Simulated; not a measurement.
C$_{2}$H$_{2}$OSn (charge +1, doublet)

Input

```
crystal:
  periodic: [false, false, false]
  atoms:
    - {symbol: C, position_ang: [-1.072258, -0.216570, -0.235293]}
    - {symbol: C, position_ang: [-1.037832, 1.046450, -0.765100]}
    - {symbol: O, position_ang: [-1.162446, -1.287014, 0.144494]}
    - {symbol: Sn, position_ang: [-2.630103, 1.194754, -2.639588]}
    - {symbol: H, position_ang: [-1.363714, 1.808203, -0.035447]}
    - {symbol: H, position_ang: [-0.049052, 1.286629, -1.193455]}
basis:
  gaussian: {orbitals: def2-TZVPD}
hamiltonian: {xc: pbe0}
magnetization: {spin_polarized: true, initial_magnetization: 1}
total_charge: 1
output: {forces: true, orbitals: {seedname: orbitals}}
```

Run with:

```sh
dft run input.yaml --threads 1 --pin off --max-ram 2610MiB --events-out events.jsonl --progress --plain --runs-dir runs
```

Geometry: r2SCAN-D4/def2-SVP; core potentials replace the inner electrons of Sn.

Level of theory: isolated molecule in a Gaussian basis; Kohn-Sham density functional theory, functional PBE0.

Q: Predict the electron density, electron localisation function and spin density between the atoms.

A: C–O (1.14 Å): ρ is about 4 e/Å³ halfway; the ELF peaks at about 0.85 between the atoms: a short, multiple covalent bond.
C–C (1.37 Å): the density is about 2.1 e/Å³ at the midpoint; the ELF peaks at about 0.95 between the atoms; a covalent bond.
C–Sn (2.46 Å): ρ is about 0.37 e/Å³ halfway; the ELF peaks at about 0.90 in the valence shell of C, 0.7 Å from its nucleus, and drops to about 0.15 between the two atoms.
The unpaired spin (1 electron) lies mostly on Sn4 (about 0.9), in electrons by Hirshfeld's partition.

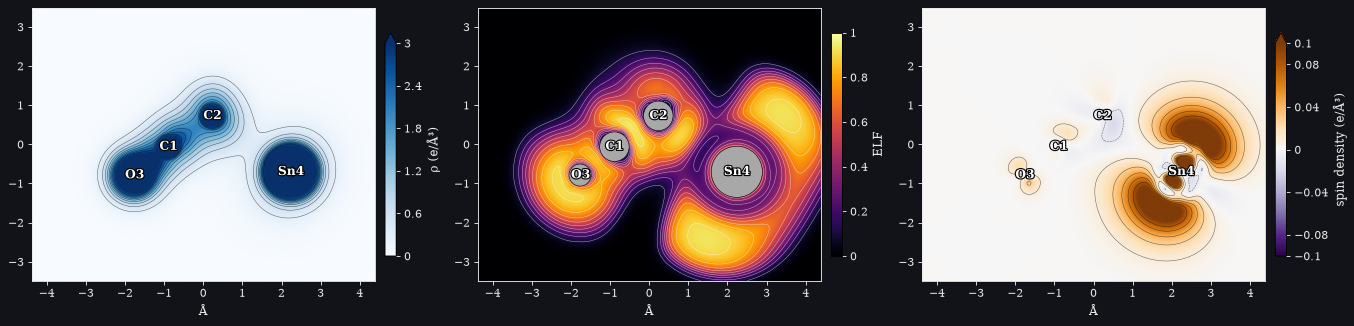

Computed electron density, electron localisation function and spin density on the plane of atoms C1, C2 and Sn4, in this order. Grey discs cover the atomic cores in the ELF map. 

Timing: the run behind this (6 atoms in its input) took 45 s of wall time on one thread of Arm Neoverse V1. The host was shared, and the program was a development build.
